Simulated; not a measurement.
# CrWN2: from a guess to a relaxed structure, part 2 of 2

Where does this trial cell of CrWN2 go when cell and atoms are let free?

DFT PBE, scalar-relativistic, plane waves, PAW. Earlier steps stand in the parts before.

### 4 Relaxation on the finer mesh

The end of the coarse run is made exact in the group found at a tolerance of 0.06 Å and reduced to its primitive cell.

input.yaml reads:

```yaml
crystal:
  lattice:
    - [-1.9992578174, 1.9992578174, 2.9359155476]
    - [1.9992578174, -1.9992578174, 2.9359155476]
    - [1.9992578174, 1.9992578174, -2.9359155476]
  atoms:
    - { symbol: Cr, position: [0.0, 0.0, 0.0], spin: 2.01 }
    - { symbol: W, position: [0.5, 0.5, 0.0], spin: -0.21 }
    - { symbol: "N", position: [0.5, 0.0, 0.5] }
    - { symbol: "N", position: [0.0, 0.5, 0.5] }
basis:
  ecutwfc: 420
kpoints:
  mp_grid: { grid: [16, 16, 16] }
hamiltonian:
  xc: pbe
scf:
  occupations: { method: gaussian, width: 0.1 }
output:
  forces: true
  stress: true
  eigenvalues: true
  populations: true
  write_density: true
  write_potential: true
  elf: true
  volumetric_format: npy
magnetization:
  spin_polarized: true
relax:
  adjacent_minimum: "off"
  f_tol: 0.01
  max_steps: 80
  cell: { stress_tol: 0.05 }
```

The run is started by

```console
> dft run input.yaml --threads 1 --pin off --max-ram 2560MiB --backend cpu --events-out ev --progress --plain --runs-dir out
```

What it wrote, cut to the lines that bear on the results:

```text
Warning: RAYON_NUM_THREADS=1 ignored (pool sized by the plan → 1); use --threads N
[...]
Pseudopotentials: kind: paw
Pseudopotential: Cr, paw, valence charge 14, recommended cutoff 420 eV (normal), Cr.paw
Pseudopotential: W, paw, valence charge 14, recommended cutoff 420 eV (normal), W.paw
Pseudopotential: N, paw, valence charge 5, recommended cutoff 420 eV (normal), N.paw
Functional definition: PBE
[...]
Crystal: 4 atoms, lattice volume = 46.940 Å³
Basis set: ecut = 420 eV, 909 PW (Γ), exchange–correlation on 60×60×60 points (8 copies of the dense FFT grid, shifted against one another)
Bands: 25, of which v1, the nominal top of the filled ones, is band 19 counted from 1 (18 counted from 0)
Symmetry: 16 space group operations
Space group: I4/mmm (ITA 139), of the structure as read, at distance tolerance 3.6e-5 Å
Magnetic group: BNS 139.531 (UNI 1191), of the structure as read, at distance tolerance 3.6e-5 Å
[...]
--- Relaxed structure (3 steps of the walk, 3 accepted, 1 SCFs on fresh bases) ---
  F+E_penalty+E_count = -14530.56936885 eV   max|allowed force component| = 4.615e-29 eV/Å   (the final SCF, on the basis selected at the relaxed cell)
  cell:  # Å, volume = 47.0416 Å³
    - [-1.9992634330278234, 1.9992634330278234, 2.9422656626002004]
    - [1.9992634330278234, -1.9992634330278234, 2.9422656626002004]
    - [1.9992634330278234, 1.9992634330278234, -2.9422656626002004]
  atoms:
    - { symbol: Cr, position: [-8.712361326197767e-36, -8.830230007810758e-36, -1.178686816129918e-37] }
    - { symbol: W, position: [0.5, 0.5, 2.4031537819668266e-36] }
    - { symbol: N, position: [0.5000000000000001, 9.639540801213497e-36, 0.5000000000000001] }
    - { symbol: N, position: [8.30584359276008e-36, 0.5000000000000001, 0.5000000000000001] }
--- Löwdin populations: 4 sites ---
  site symbol       q [e]    m [muB]
     0     Cr     13.3643     2.2394
     1      W     13.1059    -0.4955
     2      N      5.6912     0.0269
     3      N      5.6912     0.0269
  spilling = 0.003878 (of n_electrons = 38.000000)
```

Wall time 7.4 min (1 thread of Intel Xeon at 2.50GHz (Skylake/Cascade Lake), shared host); peak memory 0.9 GiB.

Relaxation path:

```
step  energy from step 1 (eV/cell)  largest force component (eV/Å)  pressure (GPa)  volume (Å³)
   1                        0.0000                          0.0000            0.11        46.94
   2                        0.0005                          0.0000           -0.09        47.14
   3                        0.0002                          0.0000            0.00        47.04
   4                       -0.0001                          0.0000            0.01        47.04
```

Step 1 is the start. Step 4 repeats the geometry before it on a plane-wave basis chosen anew for that cell, so its energy need not be comparable with the rows above.

Lengths and angles in the start's conventional setting:

|  | before | after | change |
| --- | --- | --- | --- |
| a (Å) | 3.999 | 3.999 | 0.0 % |
| b (Å) | 3.999 | 3.999 | 0.0 % |
| c (Å) | 5.872 | 5.885 | +0.2 % |
| volume (Å³/atom) | 11.73 | 11.76 | +0.2 % |
| shortest distance (Å) | 1.999 | 1.999 | 0.0 % |
| space group (0.01 Å) | I4/mmm | I4/mmm | same |

The run keeps the 16 symmetry operations of the start, so it could not have lowered the symmetry.

Per atom:

```csv
atom,moment in the atom's sphere (μB),Löwdin electrons
Cr1,1.82,13.36
W2,-0.20,13.11
N3,0.02,5.69
N4,0.02,5.69
```

The maps below are laid out on this run's own conventional cell (a, b, c = 3.999, 3.999, 5.885 Å).

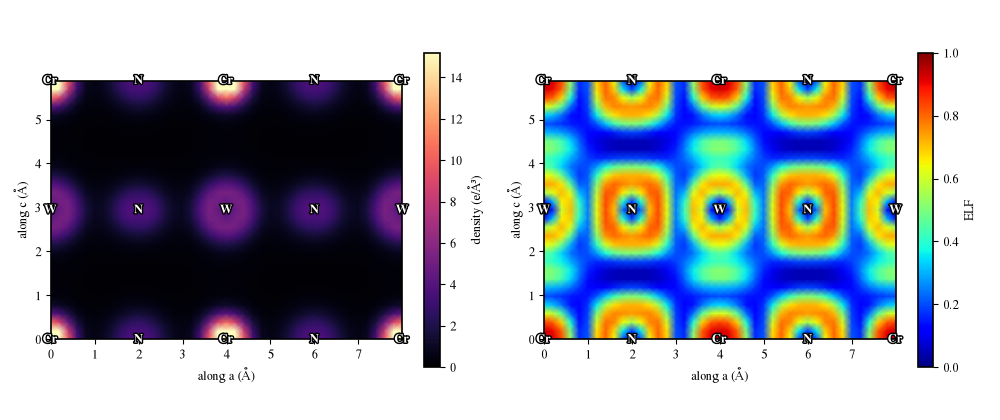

Density (left) and ELF (right) in a lattice plane of the grid's cell (edges 4.00 and 5.88 Å, at 0.000 of the third edge), which holds Cr and W and N. Only atoms in the plane are labelled; the density scale stops at 15.19 e/Å³. Both are smooth fields of the valence electrons: close to the nuclei they are not physical.

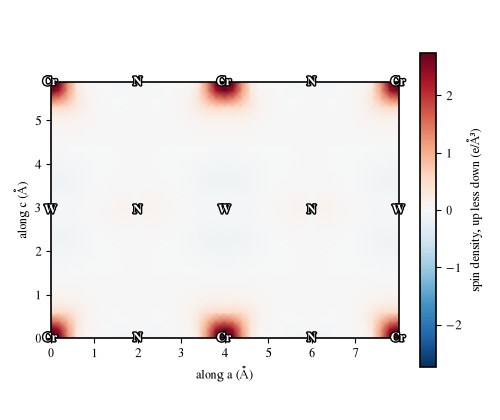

Spin density in a lattice plane of the grid's cell (edges 4.00 and 5.88 Å, at 0.000 of the third edge), which holds Cr and W and N.

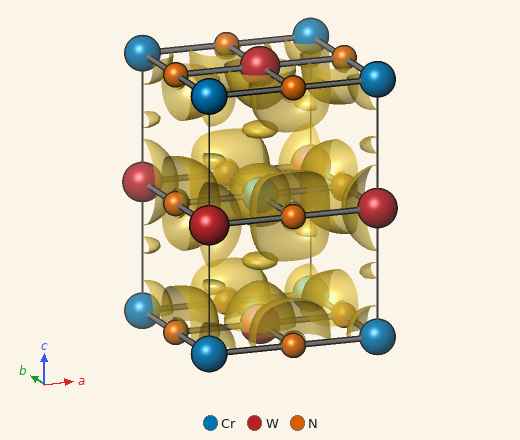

Surface of ELF = 0.46, drawn in one cell.

The highest ELF values outside the cores: 0.83 in the shell around N, 0.6 Å from N; 0.52 on the W–Cr line, 1.4 Å from W.

### 5 Changing settings: mp_grid.grid [5, 5, 5]

input.yaml reads:

```yaml
crystal:
  lattice:
    - [-1.999263433, 1.999263433, 2.9422656626]
    - [1.999263433, -1.999263433, 2.9422656626]
    - [1.999263433, 1.999263433, -2.9422656626]
  atoms:
    - { symbol: Cr, position: [0.0, 0.0, 0.0], spin: 2.01 }
    - { symbol: W, position: [0.5, 0.5, 0.0], spin: -0.21 }
    - { symbol: "N", position: [0.5, 0.0, 0.5] }
    - { symbol: "N", position: [0.0, 0.5, 0.5] }
basis:
  ecutwfc: 420
kpoints:
  mp_grid: { grid: [5, 5, 5] }
hamiltonian:
  xc: pbe
scf:
  occupations: { method: gaussian, width: 0.1 }
output:
  forces: true
  eigenvalues: true
  stress: true
magnetization:
  spin_polarized: true
```

The run is started by

```console
> dft run input.yaml --threads 1 --pin off --max-ram 2560MiB --backend cpu --events-out ev --progress --plain --runs-dir out
```

What it wrote:

```text
Warning: RAYON_NUM_THREADS=1 ignored (pool sized by the plan → 1); use --threads N
[... 10 set-up lines as earlier in the session ...]
Crystal: 4 atoms, lattice volume = 47.042 Å³
Basis set: ecut = 420 eV, 909 PW (Γ), exchange–correlation on 60×60×60 points (8 copies of the dense FFT grid, shifted against one another)
Bands: 25, of which v1, the nominal top of the filled ones, is band 19 counted from 1 (18 counted from 0)
[... 2 set-up lines as earlier in the session ...]
Magnetic group: BNS 139.531 (UNI 1191), of the structure as read, at distance tolerance 3.6e-5 Å
k-points: 18 of 125
[... 7 set-up lines as earlier in the session ...]
Initial density: superposition of atomic densities (chi_scale 0.1, normalization cell, long waves kept (reshape's long-wave potential 0.00 eV rms))
Starting moments: Σ|m| = 2.22 μB on 2 of 4 sites
[... 2 set-up lines as earlier in the session ...]
SCF iter   1: F=—  HF=-14532.659724 eV  |F-HF|=—  |Δ(HF+E_count)|=         —  Δρ=7.51e-2 (↑7.51e-2 ↓6.44e-2)  dr2=9.43e0  dr2_m=4.78e-1  M=1.968 μB ∫|m|=2.742 μB  β_m=0.30  ethr=3.10e-3  ⟨swp⟩=4.9  Hψ=3449  notcnv=0
Mixer restart at iter 1: flushing history
preconditioner: auto → Kerker (q_TF=auto, 2.633 Å⁻¹)  [metal: Δε(μ)=0.088 eV  Ē_g=8.582 eV  σ=0.100 eV  W_gap=0.46  n_scr=14 (ndim 8)  ℏωp=25.4 eV  f_vac=0.000  D(μ)=1.40/eV (n_scr^D=14)]
spin=Collinear: Kerker preconditioning applied to the charge; magnetization (m = ρ↑ − ρ↓) channel mixes plain (no charge-response kernel on spin).
SCF iter   2: F=—  HF=-14531.279023 eV  |F-HF|=—  |Δ(HF+E_count)|=    1.38e0  Δρ=4.45e-2 (↑4.45e-2 ↓3.66e-2)  dr2=3.01e0  dr2_m=1.89e-1  M=1.929 μB ∫|m|=2.664 μB  β_m=0.48  ethr=3.10e-3  ⟨swp⟩=2.0  Hψ=1705  notcnv=0  defer=38
SCF iter   3: F=—  HF=-14530.393484 eV  |F-HF|=—  |Δ(HF+E_count)|=   8.86e-1  Δρ=1.62e-2 (↑1.62e-2 ↓1.24e-2)  dr2=1.30e-1  dr2_m=2.16e-2  M=1.594 μB ∫|m|=2.487 μB  β_m=0.61  ethr=3.10e-3  ⟨swp⟩=2.5  Hψ=1558  notcnv=0  defer=37
SCF iter   4: F=—  HF=-14530.499092 eV  |F-HF|=—  |Δ(HF+E_count)|=   1.06e-1  Δρ=6.61e-3 (↑5.83e-3 ↓6.61e-3)  dr2=2.95e-2  dr2_m=4.21e-3  M=1.584 μB ∫|m|=2.602 μB  β_m=0.70  ethr=3.43e-4  ⟨swp⟩=2.4  Hψ=1748  notcnv=0  defer=34
SCF iter   5: F=—  HF=-14530.554695 eV  |F-HF|=—  |Δ(HF+E_count)|=   5.56e-2  Δρ=4.21e-3 (↑1.95e-3 ↓4.21e-3)  dr2=2.06e-2  dr2_m=1.63e-3  M=1.564 μB ∫|m|=2.641 μB  β_m=0.85  ethr=7.75e-5  ⟨swp⟩=2.0  Hψ=1429  notcnv=0  defer=34
SCF iter   6: F=—  HF=-14530.559377 eV  |F-HF|=—  |Δ(HF+E_count)|=   4.68e-3  Δρ=7.67e-3 (↑7.67e-3 ↓1.48e-3)  dr2=2.21e-2  dr2_m=7.51e-3  M=1.628 μB ∫|m|=2.772 μB  β_m=0.76  ethr=5.42e-5  ⟨swp⟩=2.0  Hψ=1692  notcnv=0  defer=34
SCF iter   7: F=—  HF=-14530.556873 eV  |F-HF|=—  |Δ(HF+E_count)|=   2.50e-3  Δρ=2.62e-3 (↑2.62e-3 ↓4.59e-4)  dr2=3.43e-3  dr2_m=8.12e-4  M=1.593 μB ∫|m|=2.746 μB  β_m=0.88  ethr=5.42e-5  ⟨swp⟩=2.1  Hψ=1359  notcnv=0  defer=34
SCF iter   8: F=—  HF=-14530.556908 eV  |F-HF|=—  |Δ(HF+E_count)|=   3.44e-5  Δρ=3.83e-4 (↑3.83e-4 ↓1.43e-4)  dr2=7.36e-5  dr2_m=2.16e-5  M=1.571 μB ∫|m|=2.740 μB  β_m=0.93  ethr=9.03e-6  ⟨swp⟩=2.2  Hψ=1155  notcnv=0  defer=34
SCF iter   9: F=—  HF=-14530.556899 eV  |F-HF|=—  |Δ(HF+E_count)|=   8.82e-6  Δρ=7.81e-5 (↑7.81e-5 ↓4.95e-5)  dr2=1.30e-6  dr2_m=1.41e-6  M=1.569 μB ∫|m|=2.737 μB  β_m=0.96  ethr=1.94e-7  ⟨swp⟩=2.0  Hψ=1289  notcnv=0  defer=34
SCF iter  10: F=—  HF=-14530.556900 eV  |F-HF|=—  |Δ(HF+E_count)|=   7.08e-7  Δρ=3.15e-5 (↑2.82e-5 ↓3.15e-5)  dr2=4.80e-7  dr2_m=2.72e-7  M=1.568 μB ∫|m|=2.737 μB  β_m=0.98  ethr=3.43e-9  ⟨swp⟩=2.1  Hψ=1365  notcnv=0  defer=34
SCF iter  11: F=—  HF=-14530.556900 eV  |F-HF|=—  |Δ(HF+E_count)|=   7.13e-8  Δρ=1.01e-5 (↑1.01e-5 ↓4.18e-6)  dr2=1.07e-7  dr2_m=9.79e-9  M=1.568 μB ∫|m|=2.738 μB  β_m=0.99  ethr=1.26e-9  ⟨swp⟩=2.0  Hψ=1285  notcnv=0  defer=34
SCF iter  12: F=—  HF=-14530.556900 eV  |F-HF|=—  |Δ(HF+E_count)|=   2.92e-8  Δρ=3.91e-6 (↑3.91e-6 ↓2.61e-6)  dr2=1.82e-8  dr2_m=9.44e-10  M=1.568 μB ∫|m|=2.738 μB  β_m=1.00  ethr=2.80e-10  ⟨swp⟩=2.2  Hψ=1276  notcnv=0  defer=34
SCF iter  13: F=-14530.556900 eV  HF=-14530.556900 eV  |F-HF|=3.68e-8  |Δ(HF+E_count)|=   2.38e-9  Δρ=5.61e-6 (↑5.61e-6 ↓2.11e-6)  dr2=3.96e-8  dr2_m=1.41e-9  M=1.568 μB ∫|m|=2.738 μB  ethr=4.80e-11  ⟨swp⟩=5.3  Hψ=3033  notcnv=0
SCF 1 converged in 13 iterations: F = -14530.556900 eV  dr2 = 3.96e-8
SCF converged after 13 iterations
Magnetization: 1.5679 μB (19.7840 up, 18.2160 down)
Absolute magnetization: 2.7400 μB (∫|ρ↑−ρ↓|, with the PAW one-centre terms)
Spin contamination: 0.4125 ħ² per cell (⟨S²⟩ above its minimum at these occupations)
Per-site moments (μB) at R_I (Å): [(1.737182901455791, 0.8246961661125001), (-0.2386643638738597, 0.8246961661125001), (0.005057743015730876, 0.8246961661125001), (0.0050577430157309955, 0.8246961661125001)]
Free energy (F): -14530.556900 eV
Harris-Foulkes:  -14530.556900 eV  (|F-HF|=3.68e-8)
Internal energy: -14530.533573 eV  (E = F + TS)
E sigma→0 (E₀):  -14530.545236 eV
Entropy (-TS):   -0.023327 eV (-5.832 meV/atom)
Fermi energy:    14.966335 eV
--- Per-component energies (eV) ---
  E_band       = -347.292907
  E_kinetic    = 1050.910788
  E_local      = -2767.536746  (includes V_loc(G=0)·N_el)
  E_nonlocal   = 172.000480
  E_hartree    = 1083.201972
  E_xc         = -524.252012
  E_vxc        = -566.321462  (∫ρ·V_xc dr)
  E_paw        = -10012.425062  (= ΣΔE_a)
  E_vpaw       = -402.757091  (= ΣTr[D̂ρ^β])
  E_aug_tail   = 0.000465  (compensation charges beyond the density's cutoff)
  E_ewald      = -3532.433457
  E_smearing   = -0.023327  (= −TS)
  E_closure    = 0.000000  (closes the sum)
  Σ components = -14530.556900   (vs F -14530.556900, Δ=0.00e0)
--- Forces (eV/Å), atoms counted from 1 ---
  atom   1  Cr    -0.00000000     0.00000000     0.00000000
  atom   2  W      0.00000000     0.00000000     0.00000000
  atom   3  N      0.00000000     0.00000000     0.00000000
  atom   4  N      0.00000000     0.00000000     0.00000000
  max |Σ_I F_I| component: 1.93e-29 eV/Å
--- Stress (GPa, compression-positive) ---
       -0.701499       0.000000       0.000000
        0.000000      -0.701499      -0.000000
       -0.000000      -0.000000      -0.048675
  P = ⅓ Tr σ = -0.4839 GPa (-4.839 kbar)
--- Band table (eV; the first three rows and the last of 36) ---
  k-point 0 ↑: bands = ["-59.6501", "-57.8984", "-29.3362", "-29.3362", "-29.1421", "-24.0475", "-24.0475", "-23.6019", "-1.9103", "-0.3835", "11.0336", "11.0336", "11.1576", "11.2300", "11.7124", "12.0843", "12.0843", "12.8215", "12.8215", "13.1617", "14.9340", "15.7010", "15.7010", "16.4601", "16.8824"]
  k-point 1 ↑: bands = ["-59.6496", "-57.8986", "-29.3388", "-29.3356", "-29.1428", "-24.0681", "-24.0552", "-23.6033", "-1.2318", "0.0729", "9.1401", "9.6897", "9.7131", "10.2804", "10.6645", "11.5625", "12.3295", "12.7118", "13.5521", "14.2854", "16.2328", "16.6082", "16.7066", "17.1786", "17.7142"]
  k-point 2 ↑: bands = ["-59.6490", "-57.8988", "-29.3451", "-29.3433", "-29.1439", "-24.0797", "-24.0669", "-23.6054", "0.2010", "0.9641", "6.9202", "7.3511", "8.3151", "8.4982", "9.6773", "11.4586", "12.1710", "14.2038", "14.9023", "15.0648", "17.0628", "17.6887", "17.9639", "18.8692", "18.9233"]
  k-point 17 ↓: bands = ["-59.8560", "-55.7478", "-27.3219", "-27.3192", "-26.8775", "-24.2999", "-24.2882", "-23.9864", "-0.8992", "-0.5630", "9.0398", "9.4241", "10.0779", "11.2312", "11.6725", "13.2157", "13.2788", "14.4340", "14.7886", "15.9532", "16.0836", "16.5785", "16.9486", "18.0541", "18.1251"]
```

It took 11 s on 1 thread of Intel Xeon at 2.50GHz (Skylake/Cascade Lake), shared host; peak memory 0.38 GiB.

| run | ending | energy change | pressure (GPa) | gap (eV) | abs. moment (μB) | force (eV/Å) | cycles | time |
| --- | --- | --- | --- | --- | --- | --- | --- | --- |
| step 4 | converged | 0 | 0.0 | 0.00 | 2.75 | 0.00 | - | 7.4 min |
| variant | converged | +3.1 meV/atom | -0.5 | 0.00 | 2.74 | 0.00 | 13 | 11 s |

Changing the k-point mesh moves the energy by +3.1 meV/atom, and the pressure goes from 0.0 to -0.5 GPa. Sampling errors of the energy have no fixed sign. These settings are too coarse to quote as the system's properties.

### 6 What came out

What follows sums up all 2 parts. Changes of volume or cell count from the first structure of part 1.

| quantity | value |
| --- | --- |
| symmetry at the end (tolerance 0.05 Å) | space group I4/mmm (No. 139) |
| conventional cell | a = 3.999 Å, b = 3.999 Å, c = 5.885 Å, α = 90.00°, β = 90.00°, γ = 90.00° |
| volume | 11.76 Å³/atom |
| energy over the elements (uncorrected; H, N, O, F and Cl as molecules) | +0.01 eV/atom |
| gap on the mesh | none (metal) |
| total moment | 1.81 μB/cell |

What this shows: The space group I4/mmm (No. 139) is kept, and the volume per atom shrinks by 20.2 % from the first guess. The formation energy of this structure is too near zero to say whether it is bound against the elements. No finished test with a distortion of lower symmetry is shown, so the end may be a saddle point. The runs treat W without spin-orbit coupling. Other magnetic orders were not searched.
